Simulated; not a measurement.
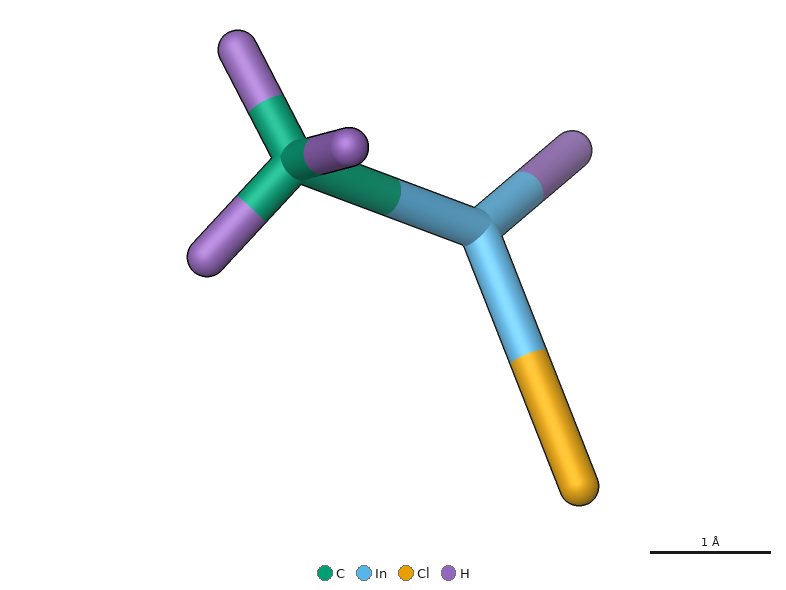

Starting geometry of the run.

The calculation was set up as follows.

```yaml
crystal:
  periodic: [false, false, false]
  atoms:
    - {symbol: C, position_ang: [-0.941204, 0.402125, -0.305110]}
    - {symbol: In, position_ang: [1.049408, -0.280442, 0.032652]}
    - {symbol: Cl, position_ang: [1.201389, -1.465058, 2.064746]}
    - {symbol: H, position_ang: [-1.057145, 0.846463, -1.292679]}
    - {symbol: H, position_ang: [-1.622888, -0.442182, -0.197110]}
    - {symbol: H, position_ang: [-1.190173, 1.141647, 0.457575]}
    - {symbol: H, position_ang: [2.560613, -0.202544, -0.760073]}
basis:
  gaussian: {orbitals: def2-SVP}
hamiltonian: {xc: {name: revPBE}, dispersion: d3bjatm}
md: {timestep: 0.5 fs, n_steps: 50, ensemble: nvt_nose_hoover, temperature: 1000, initial_velocities: maxwell_boltzmann, seed: 866}
```

Command:

```sh
dft run in.yaml --threads 2 --pin off --events-out ev --progress --plain --max-ram 32768MiB --backend cpu
```

What the program printed (its end):

```
mean field -18793.28348223 eV, -690.6404294269 hartree, gradient 1.5e-5 eV, S^2 0.000000; 1 other end points of the search recorded, 0 dependent functions left out
the calculation of the forces begins
reference -18793.28353834 eV, -690.6404314890 hartree; 24, 24 occupied and 54, 54 virtual orbitals, 901 factors
md step    50: t =    25.00 fs  T =   516.6 K  F+E_penalty+E_count = -18793.56408163 eV  E_kin = 0.333893 eV  conserved = -18793.23831995 eV  (26 SCF iters, 3 dispersion substeps)
Total energy: -18793.56413774 eV, -690.6507433266 hartree
Atom 0 at    -1.064827     0.411073    -0.205220 Å, force     2.570398    -1.708382     1.264305 eV/Å
Atom 1 at     1.076443    -0.288477    -0.000010 Å, force    -1.033948     0.505743     0.377603 eV/Å
Atom 2 at     1.157455    -1.447687     2.110358 Å, force    -0.045475    -0.164929     0.047173 eV/Å
Atom 3 at    -1.153595     1.249848    -0.785067 Å, force    -0.276603     2.595506    -2.134793 eV/Å
Atom 4 at    -1.648248    -0.407846    -0.508907 Å, force    -1.224226    -1.512678    -0.718956 eV/Å
Atom 5 at    -1.263188     0.648897     0.811910 Å, force    -0.401725     0.279126     1.558597 eV/Å
Atom 6 at     2.694076     0.050162    -0.384170 Å, force     0.411579     0.005614    -0.393929 eV/Å
Dipole moment:    -0.184595     0.301413    -0.633270 e Å
```

The run converged.

The run behind this (7 atoms in its input) took 1.8 min of wall time on 2 threads (processor not recorded). The program was a development build.
